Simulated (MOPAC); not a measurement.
**B2PNH6 (SMILES BB(N)P) at 5 levels**

Aim: a comparison of 5 runs (AM1, PM3, PM6, PM6-D3H4, PM7) of B2PNH6. 

The results are computed with MOPAC 23.2.5.

6 further runs of the same task are left out: 2 that didn't finish, 4 set aside as unsound or not needed.

**1. The structure to begin with**

The species is B2PNH6 (10 atoms), meant as a singlet with charge 0. As SMILES, `BB(N)P`. The coordinates come from a GFN2-xTB relaxation. This is one conformer, not always the lowest.

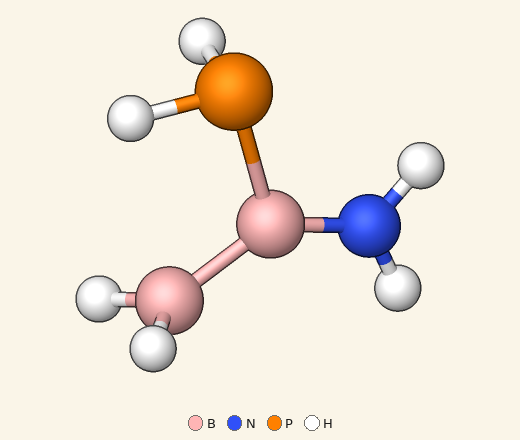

The structure, seen from a chosen angle (boron pink, nitrogen blue, phosphorus orange, hydrogen white).

**2. Energy and forces at AM1 (run 1)**

Input file calc.mop:

```
AM1 DISP GRADIENTS BONDS 1SCF AUX(PRECISION=6) THREADS=1
gradient of B2H6NP

B -1.467360 1 0.208990 1 0.202310 1
B 0.023320 1 -0.372010 1 -0.031290 1
N 0.625300 1 -1.449030 1 -0.652580 1
P 1.258470 1 0.914470 1 0.804540 1
H -1.962930 1 0.973880 1 -0.540310 1
H -2.033300 1 0.070790 1 1.223280 1
H 0.116800 1 -2.177260 1 -1.126850 1
H 1.621630 1 -1.605220 1 -0.673110 1
H 1.517950 1 1.584980 1 -0.387910 1
H 0.300130 1 1.850390 1 1.181910 1
```

Run with:

```console
mopac calc.mop
```

calc.out:

```text
MOPAC v23.2.5
AM1 CALCULATION RESULTS
[...]
           Empirical Formula: H6 N B2 P  =    10 atoms
      MOLECULAR POINT GROUP   :   C1
[...]
     SCF FIELD WAS ACHIEVED
[...]
                              SUM =          8.28483 KCAL/MOL = FINAL HEAT OF FORMATION
          TOTAL ENERGY            =       -555.80073 EV
          ELECTRONIC ENERGY       =      -1712.80932 EV
          CORE-CORE REPULSION     =       1157.00858 EV
          COSMO AREA              =        116.94 SQUARE ANGSTROMS
          COSMO VOLUME            =        102.91 CUBIC ANGSTROMS
          GRADIENT NORM           =        120.55465          =       38.12273 PER ATOM
          IONIZATION POTENTIAL    =          9.276532 EV
          HOMO LUMO ENERGIES (EV) =         -9.277  0.584
          NO. OF FILLED LEVELS    =         11
          MOLECULAR WEIGHT        =         72.6479         POINT GROUP:  C1
[...]
              NET ATOMIC CHARGES AND DIPOLE CONTRIBUTIONS
  ATOM NO.   TYPE          CHARGE      No. of ELECS.   s-Pop       p-Pop
    1          B           0.249602        2.7504     1.27457     1.47583
    2          B           0.091913        2.9081     1.27711     1.63098
    3          N          -0.397258        5.3973     1.45518     3.94207
    4          P          -0.348704        5.3487     1.83271     3.51599
    5          H          -0.075250        1.0753     1.07525
    6          H          -0.063697        1.0637     1.06370
    7          H           0.202567        0.7974     0.79743
    8          H           0.219278        0.7807     0.78072
    9          H           0.062276        0.9377     0.93772
   10          H           0.059272        0.9407     0.94073
 DIPOLE           X         Y         Z       TOTAL
 POINT-CHG.    -1.357    -1.862    -1.637     2.827
 HYBRID        -0.538     0.378    -1.241     1.404
 SUM           -1.895    -1.484    -2.878     3.752
[...]
 * JOB ENDED NORMALLY *
[...]
```

It took 0.06 s on 1 thread of Intel Xeon Platinum 8375C at 2.90GHz (Ice Lake), shared host.

**3. Energy and gradient at PM3 (run 2)**

Input file job.mop:

```
DISP BONDS GRADIENTS 1SCF PM3 AUX(PRECISION=6) T=10M THREADS=1
B2H6NP gradient

B     -1.467360 +1     0.208990 +1     0.202310 +1
B      0.023320 +1    -0.372010 +1    -0.031290 +1
N      0.625300 +1    -1.449030 +1    -0.652580 +1
P      1.258470 +1     0.914470 +1     0.804540 +1
H     -1.962930 +1     0.973880 +1    -0.540310 +1
H     -2.033300 +1     0.070790 +1     1.223280 +1
H      0.116800 +1    -2.177260 +1    -1.126850 +1
H      1.621630 +1    -1.605220 +1    -0.673110 +1
H      1.517950 +1     1.584980 +1    -0.387910 +1
H      0.300130 +1     1.850390 +1     1.181910 +1
```

Run with:

```console
mopac job.mop
```

job.out:

```text
MOPAC v23.2.5
PM3 CALCULATION RESULTS
[...]
           Empirical Formula: H6 N B2 P  =    10 atoms
      MOLECULAR POINT GROUP   :   C1
[...]
     SCF FIELD WAS ACHIEVED
[...]
                              SUM =          8.59713 KCAL/MOL = FINAL HEAT OF FORMATION
          TOTAL ENERGY            =       -567.18784 EV
          ELECTRONIC ENERGY       =      -1749.10697 EV
          CORE-CORE REPULSION     =       1181.91913 EV
          COSMO AREA              =        116.94 SQUARE ANGSTROMS
          COSMO VOLUME            =        102.91 CUBIC ANGSTROMS
          GRADIENT NORM           =         75.81344          =       23.97432 PER ATOM
          IONIZATION POTENTIAL    =          8.632869 EV
          HOMO LUMO ENERGIES (EV) =         -8.633  0.496
          NO. OF FILLED LEVELS    =         11
          MOLECULAR WEIGHT        =         72.6479         POINT GROUP:  C1
[...]
              NET ATOMIC CHARGES AND DIPOLE CONTRIBUTIONS
  ATOM NO.   TYPE          CHARGE      No. of ELECS.   s-Pop       p-Pop
    1          B          -0.093591        3.0936     1.05124     2.04235
    2          B          -0.491030        3.4910     0.99283     2.49820
    3          N           0.418438        4.5816     1.18132     3.40024
    4          P           0.366756        4.6332     1.69615     2.93709
    5          H           0.014021        0.9860     0.98598
    6          H           0.018478        0.9815     0.98152
    7          H          -0.004525        1.0045     1.00452
    8          H          -0.001126        1.0011     1.00113
    9          H          -0.117987        1.1180     1.11799
   10          H          -0.109434        1.1094     1.10943
 DIPOLE           X         Y         Z       TOTAL
 POINT-CHG.     2.736    -2.261    -0.213     3.556
 HYBRID        -1.394     0.553    -1.638     2.221
 SUM            1.342    -1.708    -1.851     2.854
[...]
 * JOB ENDED NORMALLY *
[...]
```

Run time: 0.04 s. Hardware: 1 thread of Intel Xeon Platinum 8375C at 2.90GHz (Ice Lake), shared host.

Run 3 isn't shown in full; the table further down has it.

**4. Energy and forces at PM6-D3H4 (run 4)**

Input file input.mop:

```
PM6-D3H4 1SCF BONDS GRADIENTS DISP THREADS=1 AUX(PRECISION=6)
B2H6NP charge 0

B     -1.467360 1     0.208990 1     0.202310 1
B      0.023320 1    -0.372010 1    -0.031290 1
N      0.625300 1    -1.449030 1    -0.652580 1
P      1.258470 1     0.914470 1     0.804540 1
H     -1.962930 1     0.973880 1    -0.540310 1
H     -2.033300 1     0.070790 1     1.223280 1
H      0.116800 1    -2.177260 1    -1.126850 1
H      1.621630 1    -1.605220 1    -0.673110 1
H      1.517950 1     1.584980 1    -0.387910 1
H      0.300130 1     1.850390 1     1.181910 1
```

Run with:

```console
mopac input.mop
```

input.out:

```text
MOPAC v23.2.5
PM6-D3H4 CALCULATION RESULTS
[...]
           Empirical Formula: H6 N B2 P  =    10 atoms
      MOLECULAR POINT GROUP   :   C1
[...]
     SCF FIELD WAS ACHIEVED
[...]
                              SUM =         41.38092 KCAL/MOL = FINAL HEAT OF FORMATION
          TOTAL ENERGY            =       -513.03917 EV
          ELECTRONIC ENERGY       =      -1637.96258 EV
          CORE-CORE REPULSION     =       1124.92340 EV
          COSMO AREA              =        116.94 SQUARE ANGSTROMS
          COSMO VOLUME            =        102.91 CUBIC ANGSTROMS
          GRADIENT NORM           =        108.31609          =       34.25256 PER ATOM
          IONIZATION POTENTIAL    =          8.946744 EV
          HOMO LUMO ENERGIES (EV) =         -8.947 -0.147
          NO. OF FILLED LEVELS    =         11
          MOLECULAR WEIGHT        =         72.6479         POINT GROUP:  C1
[...]
              NET ATOMIC CHARGES AND DIPOLE CONTRIBUTIONS
  ATOM NO.   TYPE          CHARGE      No. of ELECS.   s-Pop       p-Pop       d-Pop
    1          B          -0.027283        3.0273     1.16885     1.85843
    2          B          -0.219912        3.2199     1.10777     2.11214
    3          N          -0.344413        5.3444     1.42292     3.92149
    4          P          -0.008890        5.0089     1.63101     3.36311     0.01478
    5          H           0.040329        0.9597     0.95967
    6          H           0.046103        0.9539     0.95390
    7          H           0.231648        0.7684     0.76835
    8          H           0.239381        0.7606     0.76062
    9          H           0.023487        0.9765     0.97651
   10          H           0.019550        0.9805     0.98045
 DIPOLE           X         Y         Z       TOTAL
 POINT-CHG.     0.443    -0.988    -0.743     1.313
 HYBRID        -0.588     0.006    -1.358     1.480
 SUM           -0.145    -0.982    -2.100     2.323
[...]
 * JOB ENDED NORMALLY *
[...]
```

It took 0.06 s on 1 thread of Intel Xeon Platinum 8375C at 2.90GHz (Ice Lake), shared host.

**5. Energy and gradient at PM7 (run 5)**

Input file job.mop:

```
PM7 1SCF DISP GRADIENTS BONDS AUX(PRECISION=9) THREADS=1
B2H6NP, PM7

B -1.467360 1 0.208990 1 0.202310 1
B 0.023320 1 -0.372010 1 -0.031290 1
N 0.625300 1 -1.449030 1 -0.652580 1
P 1.258470 1 0.914470 1 0.804540 1
H -1.962930 1 0.973880 1 -0.540310 1
H -2.033300 1 0.070790 1 1.223280 1
H 0.116800 1 -2.177260 1 -1.126850 1
H 1.621630 1 -1.605220 1 -0.673110 1
H 1.517950 1 1.584980 1 -0.387910 1
H 0.300130 1 1.850390 1 1.181910 1
```

Run with:

```console
mopac job.mop
```

job.out:

```text
MOPAC v23.2.5
PM7 CALCULATION RESULTS
[...]
           Empirical Formula: H6 N B2 P  =    10 atoms
      MOLECULAR POINT GROUP   :   C1
[...]
     SCF FIELD WAS ACHIEVED
[...]
                              SUM =         17.63305 KCAL/MOL = FINAL HEAT OF FORMATION
          TOTAL ENERGY            =       -555.03431 EV
          ELECTRONIC ENERGY       =      -1558.66930 EV
          CORE-CORE REPULSION     =       1003.63499 EV
          COSMO AREA              =        116.94 SQUARE ANGSTROMS
          COSMO VOLUME            =        102.91 CUBIC ANGSTROMS
          GRADIENT NORM           =        138.39251          =       43.76355 PER ATOM
          IONIZATION POTENTIAL    =         10.022106 EV
          HOMO LUMO ENERGIES (EV) =        -10.022 -1.455
          NO. OF FILLED LEVELS    =         11
          MOLECULAR WEIGHT        =         72.6479         POINT GROUP:  C1
[...]
              NET ATOMIC CHARGES AND DIPOLE CONTRIBUTIONS
  ATOM NO.   TYPE          CHARGE      No. of ELECS.   s-Pop       p-Pop       d-Pop
    1          B          -0.048361        3.0484     0.77409     2.27427
    2          B          -0.073719        3.0737     0.63176     2.44196
    3          N          -0.381973        5.3820     1.50243     3.87955
    4          P          -0.548234        5.5482     1.77753     3.72629     0.04441
    5          H           0.067355        0.9326     0.93264
    6          H           0.075364        0.9246     0.92464
    7          H           0.272614        0.7274     0.72739
    8          H           0.283082        0.7169     0.71692
    9          H           0.180906        0.8191     0.81909
   10          H           0.172965        0.8270     0.82703
 DIPOLE           X         Y         Z       TOTAL
 POINT-CHG.    -1.573    -1.445    -2.435     3.239
 HYBRID         0.635    -0.391    -0.511     0.903
 SUM           -0.939    -1.836    -2.946     3.595
[...]
 * JOB ENDED NORMALLY *
[...]
```

It took 0.06 s on 1 thread of Intel Xeon Platinum 8375C at 2.90GHz (Ice Lake), shared host.

**6. The series**

| run | level | heat of formation (kcal/mol) | dipole moment (D) | HOMO energy (eV) | LUMO energy (eV) | wall time |
| --- | --- | --- | --- | --- | --- | --- |
| 1 | AM1 | 8.28 | 3.75 | -9.28 | 0.58 | 0.06 s |
| 2 | PM3 | 8.60 | 2.85 | -8.63 | 0.50 | 0.04 s |
| 3 | PM6 | 37.77 | 2.32 | -8.95 | -0.15 | 0.06 s |
| 4 | PM6-D3H4 | 41.38 | 2.32 | -8.95 | -0.15 | 0.06 s |
| 5 | PM7 | 17.63 | 3.60 | -10.02 | -1.46 | 0.06 s |

**7. Outcome**

```
                                        quantity          value
                             run 5: total energy   -20.39713 Eh
                            run 5: dipole moment         3.60 D
                              run 5: HOMO energy      -10.02 eV
                              run 5: LUMO energy       -1.46 eV
                            run 5: HOMO–LUMO gap        8.57 eV
                        run 5: dispersion energy   -1.99 kJ/mol
run 5: heat of formation at this unrelaxed shape  17.6 kcal/mol
                 run 5: largest force on an atom     3.226 eV/Å
```

In words: The dipole moment (its size) runs from 2.32 D (PM6) to 3.75 D (AM1). The HOMO–LUMO gap runs from 8.57 eV (PM7) to 9.86 eV (AM1). Force-field and semi-empirical energies have zeros of their own, so their totals don't compare. All runs together took 0.28 s, the longest 0.06 s.
